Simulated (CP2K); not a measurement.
# CH3O2S− (SMILES [CH2-][SH](=O)=O): DFTB3-DIAG-D3(0)

Aim: the energy change on altering one bond length of CH3O2S− at DFTB3-DIAG-D3(0), from 2 runs. 

The calculation is run with CP2K 2026.2.

2 further runs of the same task are left out: 1 that didn't finish, 1 set aside as unsound or not needed.

## Step 1: The structure to begin with

CH3O2S−: 7 atoms, total charge -1, spin state singlet. As SMILES, `[CH2-][SH](=O)=O`. The shape is that of a GFN2-xTB optimisation. This is one conformer, not always the lowest.

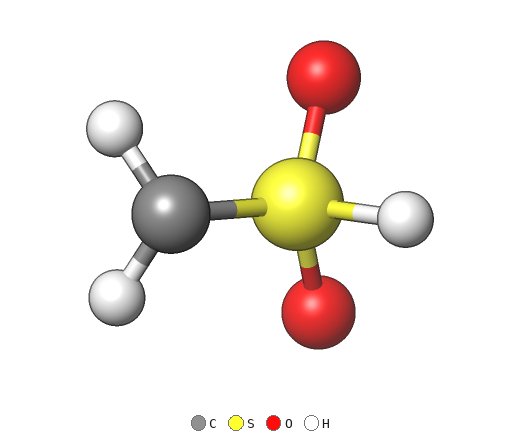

The structure, seen from a chosen angle (carbon grey, sulfur yellow, oxygen red, hydrogen white).

## Step 2: A single-point energy at DFTB3-DIAG-D3(0)

mol.inp reads:

```
&GLOBAL
    PROJECT_NAME mol
    RUN_TYPE ENERGY
    PRINT_LEVEL MEDIUM
&END

&FORCE_EVAL
    METHOD Quickstep
    &DFT
        CHARGE -1
        &QS
            METHOD DFTB
            EPS_DEFAULT 1.0E-10
            &DFTB
                SELF_CONSISTENT T
                DIAGONAL_DFTB3 T
                HB_SR_GAMMA T
                DISPERSION T
                &PARAMETER
                    PARAM_FILE_PATH DFTB/scc
                    PARAM_FILE_NAME scc_parameter
                    UFF_FORCE_FIELD uff_table
                    DISPERSION_TYPE D3
                    DISPERSION_PARAMETER_FILE dftd3.dat
                    D3_SCALING 1.0 1.235 0.673
                &END
            &END
        &END
        &POISSON
            PERIODIC NONE
            POISSON_SOLVER ANALYTIC
        &END
        &SCF
            SCF_GUESS ATOMIC
            EPS_SCF 1.0E-06
            MAX_SCF 30
            &OT
                MINIMIZER DIIS
                PRECONDITIONER FULL_SINGLE_INVERSE
            &END
            &OUTER_SCF
                EPS_SCF 1.0E-06
                MAX_SCF 8
            &END
        &END
        &PRINT
            &MOMENTS
                PERIODIC F
                REFERENCE COM
                MAX_MOMENT 1
            &END
            &MO_CUBES
                NLUMO 5
                NHOMO -1
                WRITE_CUBE F
            &END
            &HIRSHFELD OFF
            &END
        &END
    &END
    &SUBSYS
        &CELL
            ABC 10.6 10.5 10.6
            PERIODIC NONE
        &END
        &COORD
            C      5.064145     6.407310     5.046220
            S      5.660615     4.878800     5.507020
            O      6.609695     4.255020     4.577980
            O      4.724095     3.978310     6.192210
            H      5.273145     6.521690     3.985340
            H      3.990305     6.393870     5.220040
            H      6.554265     5.210440     6.614660
        &END
        &KIND C
            DFTB3_PARAM -0.1492
        &END
        &KIND S
            DFTB3_PARAM -0.11
        &END
        &KIND O
            DFTB3_PARAM -0.1575
        &END
        &KIND H
            DFTB3_PARAM -0.1857
        &END
    &END
&END
```

The run is started by

```
$ OMP_NUM_THREADS=1 cp2k.psmp mol.inp > mol.out
```

The log of the run:

```text
CP2K| version string:                                       CP2K version 2026.2
[...]
 GLOBAL| Method name                                                        CP2K
[...]
 GLOBAL| Run type                                                         ENERGY
[...]
 *** WARNING in qs_kind_types.F:2297 :: Information provided in the input ***
 *** file regarding BASIS for KIND <C> will be ignored!                   ***
 *** WARNING in qs_kind_types.F:2297 :: Information provided in the input ***
 *** file regarding BASIS for KIND <S> will be ignored!                   ***
 *** WARNING in qs_kind_types.F:2297 :: Information provided in the input ***
 *** file regarding BASIS for KIND <O> will be ignored!                   ***
 *** WARNING in qs_kind_types.F:2297 :: Information provided in the input ***
 *** file regarding BASIS for KIND <H> will be ignored!                   ***
[...]
                             - Atoms:                                          7
[...]
                             - Spherical basis functions:                     24
[...]
 Number of electrons:                                                         26
[...]
     1 OT DIIS     0.80E-01    0.0     0.22570846        -8.4910160878 -8.49E+00
[...]
     2 OT DIIS     0.80E-01    0.0     0.00000095       -11.9675499655 -3.61E-11
  *** SCF run converged in     2 steps ***
[...]
 TB_DIPOLE| Moment [Debye]          0.14224491      -1.72439779      -0.03795301
 TB_DIPOLE| Derivative [a.u.]       0.00000000       0.00000000       0.00000000
 *** WARNING in qs_scf_post_tb.F:608 :: Printing of MO cube files not ***
 *** implemented for TB methods.                                      ***
 ENERGY| Total FORCE_EVAL ( QS ) energy [hartree]            -11.967549965454252
[...]
```

It took 0.89 s on 1 thread of Arm Neoverse N1, shared host; peak memory 0.15 GiB.

## Step 3: The distorted shape at the same level

job.inp reads:

```
&GLOBAL
 PROJECT_NAME job
 RUN_TYPE ENERGY
 PRINT_LEVEL MEDIUM
&END GLOBAL

&FORCE_EVAL
 METHOD Quickstep
 &DFT
  CHARGE -1
  &QS
   METHOD DFTB
   EPS_DEFAULT 1.0E-10
   &DFTB
    SELF_CONSISTENT T
    DIAGONAL_DFTB3 T
    HB_SR_GAMMA T
    DISPERSION T
    &PARAMETER
     PARAM_FILE_PATH DFTB/scc
     PARAM_FILE_NAME scc_parameter
     UFF_FORCE_FIELD uff_table
     DISPERSION_TYPE D3
     DISPERSION_PARAMETER_FILE dftd3.dat
     D3_SCALING 1.0 1.235 0.673
    &END PARAMETER
   &END DFTB
  &END QS
  &POISSON
   PERIODIC NONE
   POISSON_SOLVER ANALYTIC
  &END POISSON
  &SCF
   SCF_GUESS ATOMIC
   EPS_SCF 1.0E-06
   MAX_SCF 30
   &OT
    MINIMIZER DIIS
    PRECONDITIONER FULL_SINGLE_INVERSE
   &END OT
   &OUTER_SCF
    EPS_SCF 1.0E-06
    MAX_SCF 8
   &END OUTER_SCF
  &END SCF
  &PRINT
   &MOMENTS
    PERIODIC F
    REFERENCE COM
    MAX_MOMENT 1
   &END MOMENTS
   &MO_CUBES
    NLUMO 5
    NHOMO -1
    WRITE_CUBE F
   &END MO_CUBES
   &HIRSHFELD OFF
   &END HIRSHFELD
  &END PRINT
 &END DFT
 &SUBSYS
  &CELL
   ABC 10.6 10.6 10.7
   PERIODIC NONE
  &END CELL
  &COORD
   C      5.064145     6.451593     5.149247
   S      5.660615     4.923083     5.610047
   O      6.609695     4.299303     4.681007
   O      4.724095     4.022593     6.295237
   H      5.294038     6.577407     3.982313
   H      3.990305     6.438153     5.323067
   H      6.554265     5.254723     6.717687
  &END COORD
  &KIND C
   DFTB3_PARAM -0.1492
  &END KIND
  &KIND S
   DFTB3_PARAM -0.11
  &END KIND
  &KIND O
   DFTB3_PARAM -0.1575
  &END KIND
  &KIND H
   DFTB3_PARAM -0.1857
  &END KIND
 &END SUBSYS
&END FORCE_EVAL
```

The run is started by

```
$ OMP_NUM_THREADS=1 cp2k.psmp job.inp > job.out
```

The log of the run:

```text
CP2K| version string:                                       CP2K version 2026.2
[...]
 GLOBAL| Method name                                                        CP2K
[...]
 GLOBAL| Run type                                                         ENERGY
[...]
 *** WARNING in qs_kind_types.F:2297 :: Information provided in the input ***
 *** file regarding BASIS for KIND <C> will be ignored!                   ***
 *** WARNING in qs_kind_types.F:2297 :: Information provided in the input ***
 *** file regarding BASIS for KIND <S> will be ignored!                   ***
 *** WARNING in qs_kind_types.F:2297 :: Information provided in the input ***
 *** file regarding BASIS for KIND <O> will be ignored!                   ***
 *** WARNING in qs_kind_types.F:2297 :: Information provided in the input ***
 *** file regarding BASIS for KIND <H> will be ignored!                   ***
[...]
                             - Atoms:                                          7
[...]
                             - Spherical basis functions:                     24
[...]
 Number of electrons:                                                         26
[...]
     1 OT DIIS     0.80E-01    0.0     0.22382989        -8.5477763057 -8.55E+00
[...]
    30 OT DIIS     0.80E-01    0.0     0.00000082       -11.9615591774 -6.81E-11
  *** SCF run converged in    30 steps ***
[...]
 TB_DIPOLE| Moment [Debye]          0.14383181      -1.59212369       0.04688093
 TB_DIPOLE| Derivative [a.u.]       0.00000000       0.00000000       0.00000000
 *** WARNING in qs_scf_post_tb.F:608 :: Printing of MO cube files not ***
 *** implemented for TB methods.                                      ***
 ENERGY| Total FORCE_EVAL ( QS ) energy [hartree]            -11.961559177400744
[...]
```

It took 0.85 s on 1 thread of Arm Neoverse N1, shared host; peak memory 0.15 GiB.

## Step 4: Summary of results

At DFTB3-DIAG-D3(0):

```
                                                         quantity         value
                                        first shape: total energy  -11.96755 Eh
                                   first shape: dispersion energy  -4.26 kJ/mol
                                    distorted shape: total energy  -11.96156 Eh
                               distorted shape: dispersion energy  -4.27 kJ/mol
energy change with the C1–H5 bond stretched from 1.087 to 1.196 Å      0.163 eV
```

**Reading.** With the C1–H5 bond stretched from 1.087 to 1.196 Å the energy rises by 0.16 eV (15.7 kJ/mol). The first shape isn't relaxed at this level, so the change isn't measured from a minimum.
